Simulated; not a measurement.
# BFH4O: the cost of one run

All numbers below are computed with an electronic-structure code (RKS BHLYP/def2-SVP).

### 1 The structure to begin with

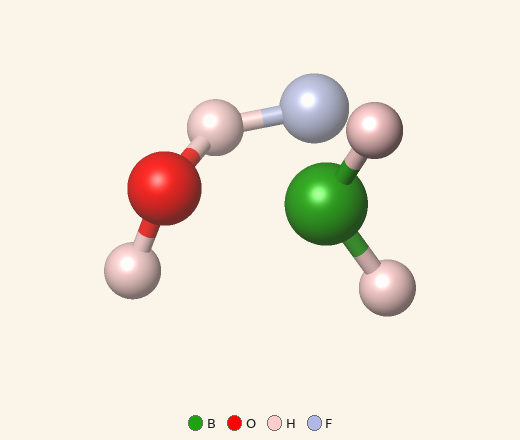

Start, viewed from a chosen angle; boron green, oxygen red, hydrogen pink, fluorine light blue.

As a file:

```xyz
7

B     0.0000    0.0000    0.0000
O     0.0000    0.0000    1.7600
H    -0.9095   -0.2814    2.0971
H     1.0305    0.0000   -0.5950
H    -1.0305    0.0000   -0.5950
F     0.0726    1.5356    0.5108
H     0.0505    1.0680    1.4702
```

### 2 Pulling towards end A

Springs on the bonds that form and break draw the guess towards this end; the thresholds are loose.

Input file input.yaml:

```yaml
crystal:
  periodic: [false, false, false]
  atoms:
    - { symbol: B, position_ang: [0.0, 0.0, 0.0] }
    - { symbol: O, position_ang: [0.0, 0.0, 1.76] }
    - { symbol: H, position_ang: [-0.9095, -0.2814, 2.0971] }
    - { symbol: H, position_ang: [1.0305, 0.0, -0.595] }
    - { symbol: H, position_ang: [-1.0305, 0.0, -0.595] }
    - { symbol: F, position_ang: [0.0726, 1.5356, 0.5108] }
    - { symbol: H, position_ang: [0.0505, 1.068, 1.4702] }
basis:
  gaussian: { orbitals: def2-SVP }
hamiltonian:
  xc: { name: BHLYP }
relax:
  f_tol: 0.15
  max_steps: 25
  restrain:
    - { distance: [0, 5], at: 2.52, k: 30.0 }
    - { distance: [6, 1], at: 2.21, k: 30.0 }
    - { distance: [0, 1], at: 1.41, k: 30.0 }
    - { distance: [6, 5], at: 0.92, k: 30.0 }
```

Run with:

```
dft run input.yaml --threads 1 --pin off --max-ram 2048MiB --backend cpu --events-out ev --progress --plain --runs-dir out
```

What time and memory should one allow on 1 thread of Arm Neoverse V1, shared host?

About 15 s, with a peak of 0.13 GiB.
